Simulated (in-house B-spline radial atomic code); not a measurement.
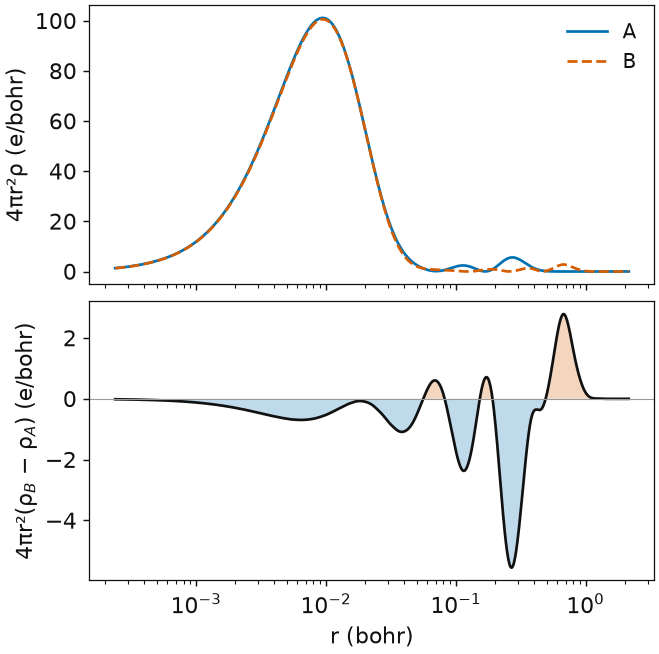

The Po⁸¹⁺ ion was computed in two configurations: [He] 4s1; [He] 6d1 (open shells shared over both j by 2j + 1). Method: Dirac-Hartree-Fock, average of configuration, Fermi nucleus, basis-set limit; computed with an in-house B-spline radial code.

The plot shows both radial densities and the radial density of run B less that of run A; on the logarithmic r axis, areas aren't charges.

Q: Assign A and B and describe the change of the density.

Answer: A is [He] 4s1; B is [He] 6d1 (open shells shared over both j by 2j + 1). B holds 0.78 electrons more than A where the difference is positive (most at r = 0.67 bohr) and 0.78 electrons fewer where it is negative (most at r = 0.27 bohr), with no net change. The energy of B less that of A is 3677 eV.

Run times: of two timed runs behind this, the shorter needed 0.21 s of wall time and the longer 0.33 s, on one thread (processor not recorded).
